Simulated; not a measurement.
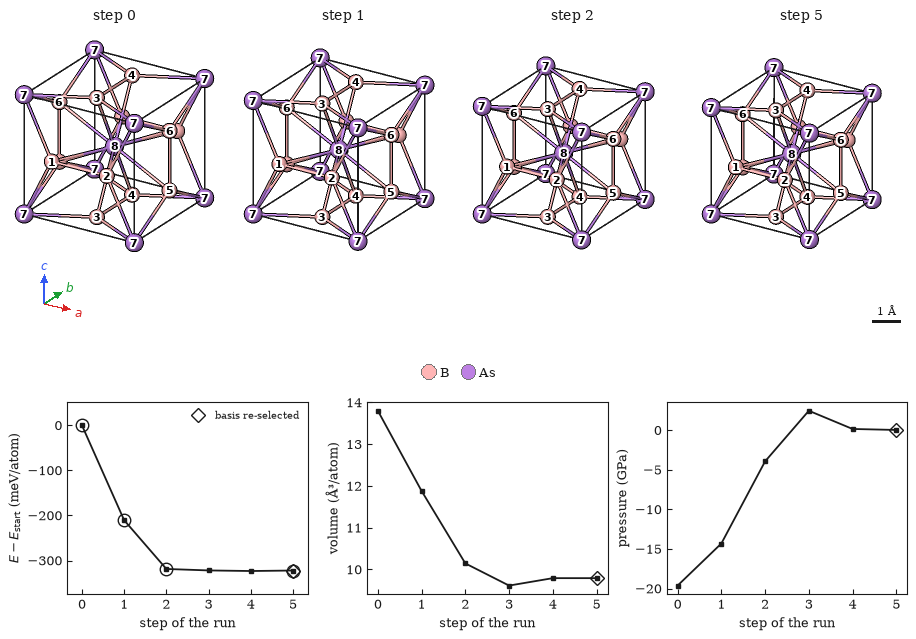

Frames of a relaxation of crystalline B$_{3}$As (a generated structure, set up in Pm-3n) (coarse preliminary run), marked on the history of the run. Style: ball-and-stick. Shown: the cell of the calculation, from a free direction.

The calculation used DFT PBE, scalar-relativistic, plane waves, PAW. Set-up: plane-wave cutoff 420 eV; k-point mesh 4 × 4 × 4; occupations gaussian; smearing width 0.1 eV; no spin polarisation; cell and atoms relaxed; force threshold 0.04 eV/Å; at most 70 steps.

Question: Describe the path.

Answer: The energy falls by 322 meV per atom in 4 accepted moves (5 points after the start). All forces vanish by symmetry, so only the cell relaxes. The pressure goes from −19.62 to 0.03 GPa. At 1 point the geometry stayed and the basis and grid were re-selected for the new cell (energy shift of 1.1 meV per atom at most each time). No atom moves by more than 0.005 Å relative to the cell. The volume changes by −29.0 %, with a = b = c 4.797 → 4.279 Å (−10.8 %). Among the contacts that change: B1–As7 2.682 → 2.392 Å, B1–B2 2.399 → 2.139 Å. The space group stays Pm-3n (No. 223). Energy changes below include the shifts from bases selected anew. From step 0 to 1: volume −13.9 %, energy −211 meV per atom. From step 1 to 2: volume −14.6 %, energy −108 meV per atom. From step 2 to 5: volume −3.5 %, energy −3.5 meV per atom.

```json
{"step": "0", "E − E(0), meV/atom": "0.00", "pressure, GPa": "-19.62", "volume, Å³/atom": "13.802", "note": ""}
{"step": "1", "E − E(0), meV/atom": "-210.51", "pressure, GPa": "-14.31", "volume, Å³/atom": "11.880", "note": ""}
{"step": "2", "E − E(0), meV/atom": "-318.68", "pressure, GPa": "-3.94", "volume, Å³/atom": "10.146", "note": ""}
{"step": "3", "E − E(0), meV/atom": "-321.95", "pressure, GPa": "2.46", "volume, Å³/atom": "9.615", "note": ""}
{"step": "4", "E − E(0), meV/atom": "-323.26", "pressure, GPa": "0.16", "volume, Å³/atom": "9.793", "note": ""}
{"step": "5", "E − E(0), meV/atom": "-322.15", "pressure, GPa": "0.03", "volume, Å³/atom": "9.793", "note": "same geometry, new basis"}
```

Cost: the PBE cell relaxation behind this (8 atoms in its input) took 29 s of wall time on one thread of Intel Xeon at 2.5 GHz (Skylake/Cascade Lake), with a peak memory of 0.4 GiB. The command was `dft run input.yaml --threads 1 --pin off --max-ram 2560MiB --backend cpu --events-out ev --progress --plain --runs-dir out`. The host was shared with other jobs. The program was a development build.
